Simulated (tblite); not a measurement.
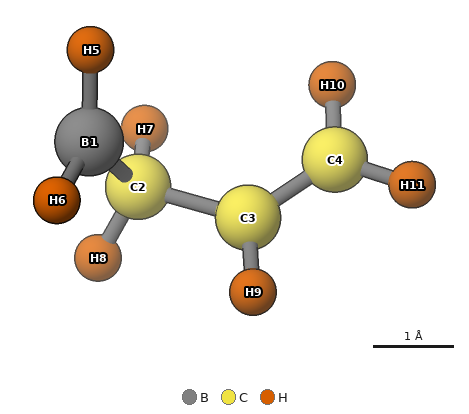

**Figure 1.** The structure (ball-and-stick view, seen at a tilt; atoms are numbered from 1 in the order of the input).

## C3H7B: nudged elastic band

System: C3H7B, SMILES BCC=C.
Method: GFN2-xTB climbing-image nudged elastic band, gas phase (tblite 0.8.0).

**Input**
```
{"job": {"xc": "GFN2-xTB", "basis": "xTB", "kind": "neb"}, "charge": 0, "multiplicity": 1}
B      1.580561     0.239708     0.185726
C      0.549248    -0.745110    -0.479875
C     -0.595616     0.192521    -0.751706
C     -1.675484     0.290994     0.004584
H      1.649855     0.318967     1.349551
H      2.225454     0.948570    -0.484605
H      0.211965    -1.552418     0.168286
H      0.884703    -1.169673    -1.426184
H     -0.481238     0.827861    -1.620174
H     -1.812523    -0.322760     0.879796
H     -2.474019     0.975381    -0.227910
```

The first line tells a small driver script what to run in tblite; the rest is the geometry in Å.

Command:
```bash
OMP_NUM_THREADS=1 python <driver script> task.json out
```

**The program's output**
```
image   E - E0 / eV
  0       0.0000
  1       0.0082
  2       0.0406
  3       0.0182
  4       0.0387
  5       0.0069
  6      -0.0000
```

**Key numbers**

| quantity | value |
| --- | --- |
| outcome | converged |
| forward barrier | 0.041 eV |
| hardware | 1 CPU thread, shared host |
| wall time | 0.65 s |
| peak memory | 0.19 GiB |

Hardware used: one thread of Arm Neoverse V1. The machine was shared with other jobs.
